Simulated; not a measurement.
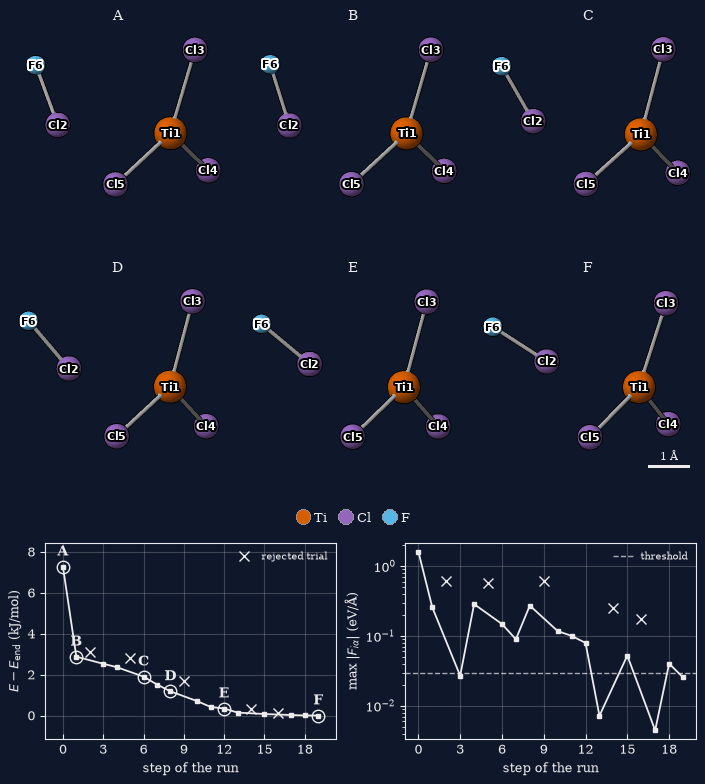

Frames of a relaxation of TiCl4F (multiplicity 2), marked on the history of the run. The picture is a ball-and-stick view, seen from a free direction.

The run was meant to prepare an end point of a later path (reaction) calculation, from a guessed geometry; whether the relaxed structure still is that end point isn't judged here.

These are results of UHF/def2-SVP, not measurements. (collinear spin; force threshold 0.03 eV/Å; at most 50 steps)

Q: Describe the path.

A: The energy falls by 7.28 kJ/mol in 14 accepted moves (19 points after the start). Largest force component: 1.6 eV/Å at the start, 0.026 eV/Å at the end. The line search rejected the trial steps at points 2, 5, 9, 14, 16 of the run, counted from 0. The forces were under the threshold at step 3 (counted from 0), but the run went on from there. Cl2 moves most after the best rigid fit: 0.65 Å. Largest moves by element: Cl 0.65 Å, F 0.40 Å, Ti 0.09 Å. Among the contacts that change: Ti1–Cl2 3.572 → 3.487 Å, Cl2–F6 1.564 → 1.612 Å, Ti1–Cl4 2.239 → 2.250 Å, Ti1–Cl5 2.235 → 2.230 Å. From step 0 to 1: Cl2 moves most (0.19 Å), energy −4.40 kJ/mol. From step 1 to 6: Cl2 moves most (0.24 Å), energy −0.98 kJ/mol. From step 6 to 8: Cl2 moves most (0.18 Å), energy −0.72 kJ/mol. From step 8 to 12: Cl2 moves most (0.17 Å), energy −0.84 kJ/mol. From step 12 to 19: F6 moves most (0.19 Å), energy −0.34 kJ/mol.

```csv
step,"E − E(0), kJ/mol","largest force component, eV/Å",note
0,0.00,1.6160,
1,-4.40,0.2569,
2,-4.19,0.6058,rejected
3,-4.75,0.0270,
4,-4.91,0.2866,
5,-4.45,0.5804,rejected
6,-5.38,0.1487,
7,-5.76,0.0899,
8,-6.10,0.2730,
9,-5.62,0.6108,rejected
10,-6.58,0.1178,
11,-6.86,0.1005,
12,-6.94,0.0797,
13,-7.14,0.0072,
14,-6.97,0.2527,rejected
15,-7.21,0.0525,
16,-7.15,0.1771,rejected
17,-7.26,0.0044,
18,-7.28,0.0402,
19,-7.28,0.0256,
```

Limits of the set-up: the start holds two separate molecules, 3.6 Å apart at their closest, whose relative position is a soft coordinate and is computed without a dispersion correction; Hartree-Fock leaves out electron correlation.

The run behind this (6 atoms in its input) needed 1.7 min on 4 threads of Arm Neoverse V1, with a peak memory of 0.68 GiB. Command: `dft run input.yaml --threads 4 --pin off --max-ram 5120MiB --backend cpu --events-out ev --progress --plain --runs-dir out`. The host was shared, so the time is rough. The program was a development build.
